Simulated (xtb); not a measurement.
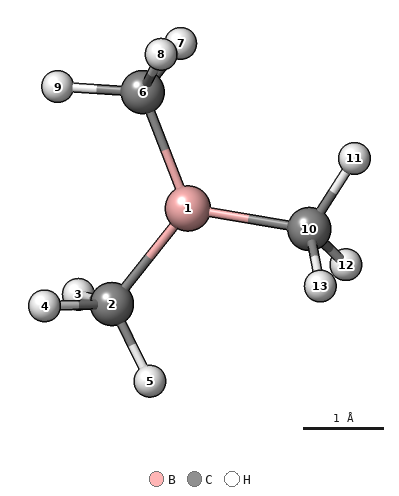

**Figure 1.** The input geometry (ball-and-stick view, seen at a tilt; atoms are numbered from 1 in the order of the input). Bond lengths as drawn: B–C 1.58 Å and C–H 1.09 Å.

Energy and gradient calculation of C$_{3}$H$_{9}$B

The run: energy and gradient calculation of C$_{3}$H$_{9}$B, SMILES CB(C)C. Method and program: GFN1-xTB (xtb 6.7.1).

The geometry comes from this level: GFN2-xTB.

The input (geom.xyz)
```
13

B      0.00003    -0.00023    -0.01239
C      1.57744    -0.02270    -0.02083
H      1.96454     0.45903     0.87715
H      1.97257     0.55532    -0.85508
H      2.01050    -1.01844    -0.07125
C     -0.76868     1.37756    -0.00422
H     -1.36339     1.47026     0.90463
H     -1.48086     1.43151    -0.82686
H     -0.12498     2.25176    -0.06509
C     -0.80920    -1.35463     0.01079
H     -1.88925    -1.23401    -0.01481
H     -0.56265    -1.92550     0.90593
H     -0.52608    -1.98993    -0.82796
```

File .CHRG
```
0
```

File .UHF
```
0
```

Machine: 1 thread of AMD EPYC (Zen 5), 176 GiB of memory available, shared host.

Run as:
```bash
xtb geom.xyz --grad --gfn 1 | tee xtb.out
```

What the program printed
```
* xtb version 6.7.1
   ID    Z sym.   atoms
    1    5 B      1
    2    6 C      2, 6, 10
    3    1 H      3-5, 7-9, 11-13

           -------------------------------------------------
          |                Calculation Setup                |
           -------------------------------------------------

          program call               : xtb geom.xyz --grad --gfn 1
          coordinate file            : geom.xyz
          omp threads                :                     1

           -------------------------------------------------
          |                 G F N 1 - x T B                 |
           -------------------------------------------------

      * Hamiltonian:
        H0-scaling (s, p, d)           1.850000    2.250000    2.000000
        zeta-weighting                 0.000000
      * Dispersion:
        s8                             2.400000
        a1                             0.630000
        a2                             5.000000
        s9                             0.000000
      * Repulsion:
        kExp                           1.500000
        rExp                           1.000000
      * Coulomb:
        alpha                          2.000000
        third order                    atomic
        anisotropic                    false
      * Halogen bond correction:
        rad-scale                      1.300000
        damping                        0.440000

          ...................................................
          :                      SETUP                      :
          :.................................................:
          :  # basis functions                  34          :
          :  # atomic orbitals                  34          :
          :  # shells                           26          :
          :  # electrons                        24          :
          :  # halogen bonds                     0          :
          :  max. iterations                   250          :
          :  Hamiltonian                  GFN1-xTB          :
          :  restarted?                      false          :
          :  GBSA solvation                  false          :
          :  PC potential                    false          :
          :  electronic temp.          300.0000000     K    :
          :  accuracy                    1.0000000          :
          :  -> integral cutoff          0.2500000E+02      :
          :  -> integral neglect         0.1000000E-07      :
          :  -> SCF convergence          0.1000000E-05 Eh   :
          :  -> wf. convergence          0.2000000E-04 e    :
          :  Broyden damping             0.4000000          :
          :  net charge                          0          :
          :  unpaired electrons                  0          :
          ...................................................

 iter      E             dE          RMSdq      gap      omega  full diag
   1    -12.8027487 -0.128027E+02  0.800E+00    5.89       0.0  T
   2    -12.8247101 -0.219614E-01  0.485E+00    5.57       1.0  T
   3    -12.8235992  0.111084E-02  0.672E-01    5.03       1.0  T
   4    -12.8271994 -0.360016E-02  0.301E-01    5.48       1.0  T
   5    -12.8278609 -0.661540E-03  0.984E-02    5.39       1.0  T
   6    -12.8279313 -0.703947E-04  0.115E-02    5.35       2.4  T
   7    -12.8279322 -0.845804E-06  0.181E-03    5.35      15.3  T
   8    -12.8279322 -0.137665E-07  0.704E-04    5.35      39.4  T
   9    -12.8279322 -0.354826E-08  0.112E-05    5.35    2467.8  T
  10    -12.8279322 -0.305533E-12  0.165E-07    5.35  100000.0  T

   *** convergence criteria satisfied after 10 iterations ***

         #    Occupation            Energy/Eh            Energy/eV
      -------------------------------------------------------------
         1        2.0000           -0.6281699             -17.0934
       ...           ...                  ...                  ...
         6        2.0000           -0.5193639             -14.1326
         7        2.0000           -0.5192751             -14.1302
         8        2.0000           -0.5024197             -13.6715
         9        2.0000           -0.5024092             -13.6712
        10        2.0000           -0.4942347             -13.4488
        11        2.0000           -0.4469463             -12.1620
        12        2.0000           -0.4467843             -12.1576 (HOMO)
        13                         -0.2503589              -6.8126 (LUMO)
        14                         -0.1274997              -3.4694
        15                         -0.1212984              -3.3007
        16                         -0.1212905              -3.3005
        17                         -0.0566465              -1.5414
       ...                                ...                  ...
        34                          0.5090185              13.8511
      -------------------------------------------------------------
                  HL-Gap            0.1964254 Eh            5.3450 eV
             Fermi-level           -0.3485716 Eh           -9.4851 eV

 SCC (total)                   0 d,  0 h,  0 min,  0.006 sec
 SCC setup                      ...        0 min,  0.000 sec (  1.341%)
 Dispersion                     ...        0 min,  0.000 sec (  0.751%)
 classical contributions        ...        0 min,  0.000 sec (  0.301%)
 integral evaluation            ...        0 min,  0.001 sec ( 22.337%)
 iterations                     ...        0 min,  0.002 sec ( 28.687%)
 molecular gradient             ...        0 min,  0.003 sec ( 45.112%)
 printout                       ...        0 min,  0.000 sec (  1.330%)

         :::::::::::::::::::::::::::::::::::::::::::::::::::::
         ::                     SUMMARY                     ::
         :::::::::::::::::::::::::::::::::::::::::::::::::::::
         :: total energy             -12.636236684104 Eh    ::
         :: gradient norm              0.006571926543 Eh/a0 ::
         :: HOMO-LUMO gap              5.345008229439 eV    ::
         ::.................................................::
         :: SCC energy               -12.827932187840 Eh    ::
         :: -> electrostatic           0.002298740494 Eh    ::
         :: repulsion energy           0.195272118326 Eh    ::
         :: dispersion energy         -0.003576614590 Eh    ::
         :: halogen bond corr.         0.000000000000 Eh    ::
         :: add. restraining           0.000000000000 Eh    ::
         :: total charge               0.000000000000 e     ::
         :::::::::::::::::::::::::::::::::::::::::::::::::::::

           -------------------------------------------------
          |                Property Printout                |
           -------------------------------------------------

    * Orbital Energies and Occupations

         #    Occupation            Energy/Eh            Energy/eV
      -------------------------------------------------------------
         1        2.0000           -0.6281699             -17.0934
         2        2.0000           -0.6157085             -16.7543
         3        2.0000           -0.6156681             -16.7532
         4        2.0000           -0.5497701             -14.9600
         5        2.0000           -0.5218134             -14.1993
         6        2.0000           -0.5193639             -14.1326
         7        2.0000           -0.5192751             -14.1302
         8        2.0000           -0.5024197             -13.6715
         9        2.0000           -0.5024092             -13.6712
        10        2.0000           -0.4942347             -13.4488
        11        2.0000           -0.4469463             -12.1620
        12        2.0000           -0.4467843             -12.1576 (HOMO)
        13                         -0.2503589              -6.8126 (LUMO)
        14                         -0.1274997              -3.4694
        15                         -0.1212984              -3.3007
        16                         -0.1212905              -3.3005
        17                         -0.0566465              -1.5414
        18                         -0.0566216              -1.5408
        19                         -0.0561076              -1.5268
        20                         -0.0495953              -1.3496
        21                         -0.0495318              -1.3478
        22                         -0.0317065              -0.8628
        23                          0.1317557               3.5853
       ...                                ...                  ...
        34                          0.5090185              13.8511
      -------------------------------------------------------------
                  HL-Gap            0.1964254 Eh            5.3450 eV
             Fermi-level           -0.3485716 Eh           -9.4851 eV

  Mulliken/CM5 charges         n(s)   n(p)   n(d)
     1B     0.22141 -0.02934   1.066  1.713  0.000
     2C    -0.19413 -0.27952   1.029  3.165  0.000
     3H     0.04543  0.10194   0.955  0.000  0.000
     4H     0.04352  0.09994   0.956  0.000  0.000
     5H     0.03147  0.08755   0.969  0.000  0.000
     6C    -0.19415 -0.27948   1.029  3.165  0.000
     7H     0.04530  0.10181   0.955  0.000  0.000
     8H     0.04351  0.09991   0.956  0.000  0.000
     9H     0.03141  0.08742   0.969  0.000  0.000
    10C    -0.19410 -0.27949   1.029  3.165  0.000
    11H     0.03148  0.08751   0.969  0.000  0.000
    12H     0.04510  0.10161   0.955  0.000  0.000
    13H     0.04374  0.10013   0.956  0.000  0.000

Wiberg/Mayer (AO) data.
largest (>0.10) Wiberg bond orders for each atom

 ---------------------------------------------------------------------------
     #   Z sym  total        # sym  WBO       # sym  WBO       # sym  WBO
 ---------------------------------------------------------------------------
     1   5 B    3.222 --     2 C    1.023     6 C    1.023    10 C    1.023
     2   6 C    3.975 --     1 B    1.023     5 H    0.985     4 H    0.964
                             3 H    0.960
     3   1 H    1.002 --     2 C    0.960
     4   1 H    1.002 --     2 C    0.964
     5   1 H    1.003 --     2 C    0.985
     6   6 C    3.975 --     1 B    1.023     9 H    0.985     8 H    0.964
                             7 H    0.960
     7   1 H    1.002 --     6 C    0.960
     8   1 H    1.002 --     6 C    0.964
     9   1 H    1.003 --     6 C    0.985
    10   6 C    3.975 --     1 B    1.023    11 H    0.985    13 H    0.963
                            12 H    0.961
    11   1 H    1.003 --    10 C    0.985
    12   1 H    1.002 --    10 C    0.961
    13   1 H    1.002 --    10 C    0.963
 ---------------------------------------------------------------------------

Topologies differ in total number of bonds
Writing topology from bond orders to xtbtopo.mol

 dipole moment from electron density (au)
     X       Y       Z
   0.0013  -0.0009   0.0287  total (Debye):    0.073

           -------------------------------------------------
          | TOTAL ENERGY              -12.636236684104 Eh   |
          | GRADIENT NORM               0.006571926543 Eh/α |
          | HOMO-LUMO GAP               5.345008229439 eV   |
           -------------------------------------------------

------------------------------------------------------------------------
------------------------------------------------------------------------
 total:
 *  cpu-time:     0 d,  0 h,  0 min,  0.011 sec
 * ratio c/w:     1.000 speedup
 SCF:
 *  cpu-time:     0 d,  0 h,  0 min,  0.006 sec
 * ratio c/w:     1.000 speedup
```

Standard error
```
normal termination of xtb
```

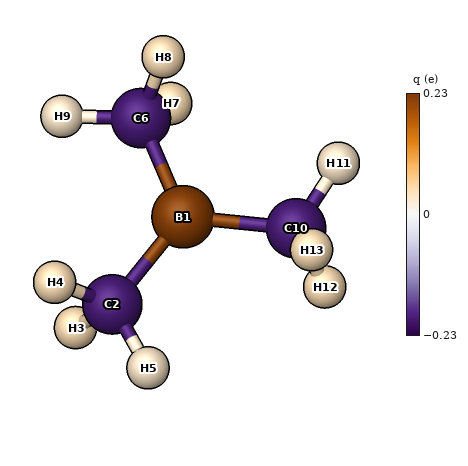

**Figure 2.** Mulliken charges, as the colour of each atom (ball-and-stick view, seen at a tilt; atoms are numbered from 1 in the order of the input). By element: B +0.22, C −0.19 and H +0.03 to +0.05 e.

Summary

- outcome: converged
- electrons treated: 24
- total energy: −12.636237 hartree
- dispersion energy: −0.003577 hartree
- basis functions: 34
- largest force: 0.118 eV/Å
- HOMO: −12.16 eV
- LUMO: −6.81 eV
- dipole moment: 0.07 D
- peak memory: 0.076 GiB
